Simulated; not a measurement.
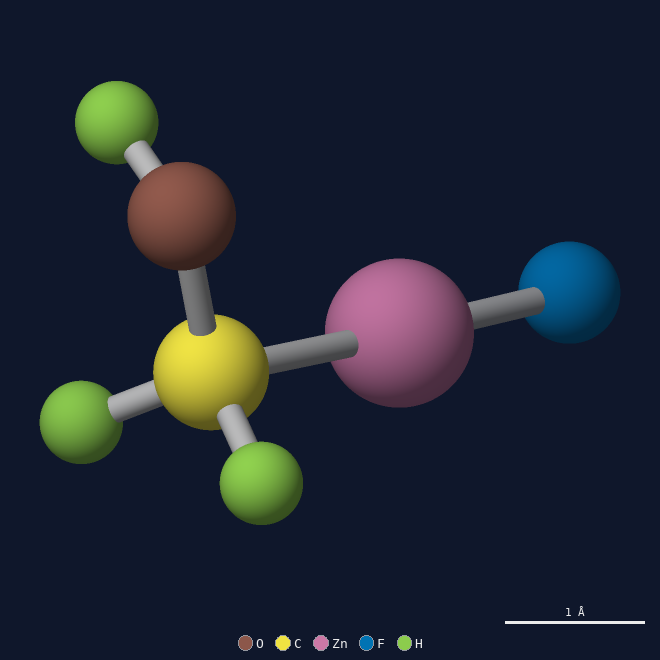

The structure as it stands in the input.

Input:

```yaml
crystal:
  periodic: [false, false, false]
  atoms:
    - {symbol: O, position_ang: [0.044222, 1.090142, -1.071850]}
    - {symbol: C, position_ang: [0.478736, 0.403968, 0.092268]}
    - {symbol: Zn, position_ang: [-0.376629, -1.332083, 0.355188]}
    - {symbol: F, position_ang: [-1.167730, -2.887438, 0.558698]}
    - {symbol: H, position_ang: [-0.847439, 1.412582, -0.927665]}
    - {symbol: H, position_ang: [0.383313, 1.024598, 0.990839]}
    - {symbol: H, position_ang: [1.546726, 0.220131, -0.043179]}
basis:
  gaussian: {orbitals: "6-31G*"}
hamiltonian: {xc: {name: PBE}, dispersion: d4}
md: {timestep: 1 fs, n_steps: 50, ensemble: nvt_nose_hoover, temperature: 1000, initial_velocities: maxwell_boltzmann, seed: 537}
```

It was started with:

```sh
dft run in.yaml --threads 4 --pin off --events-out ev --progress --plain --max-ram 10444MiB
```

Output (its end):

```
mean field -54246.97050028 eV, -1993.5393959682 hartree, gradient 1.4e-5 eV, S^2 0.000000; 1 other end points of the search recorded, 0 dependent functions left out
the calculation of the forces begins
reference -54246.97054670 eV, -1993.5393976738 hartree; 28, 28 occupied and 59, 59 virtual orbitals, 948 factors
md step    50: t =    50.00 fs  T =   726.0 K  F+E_penalty+E_count = -54247.06381493 eV  E_kin = 0.469218 eV  conserved = -54246.63507265 eV  (28 SCF iters, 3 dispersion substeps)
Total energy: -54247.06386135 eV, -1993.5428269240 hartree
Atom 0 at     0.149317     1.205090    -1.004645 Å, force    -1.195827     0.602588    -0.757617 eV/Å
Atom 1 at     0.335772     0.312327     0.087857 Å, force     1.291384     1.123370    -0.078478 eV/Å
Atom 2 at    -0.393796    -1.351626     0.296893 Å, force    -0.552722    -0.587356    -0.284254 eV/Å
Atom 3 at    -1.093352    -2.845340     0.714681 Å, force    -0.228898    -0.634554     0.151184 eV/Å
Atom 4 at    -0.803317     1.453316    -1.198414 Å, force     0.869995    -0.582450     0.676541 eV/Å
Atom 5 at     0.194119     0.792528     1.096591 Å, force     0.177504     0.210986    -0.379963 eV/Å
Atom 6 at     1.438839     0.153083    -0.051145 Å, force    -0.361436    -0.132583     0.672586 eV/Å
Dipole moment:    -0.053507     0.308160     0.013960 e Å
```

The run converged.

Timing: the run behind this (7 atoms in its input) needed 34 s of wall time on 4 threads of Arm Neoverse V2. The host was shared, and the program was a development build.
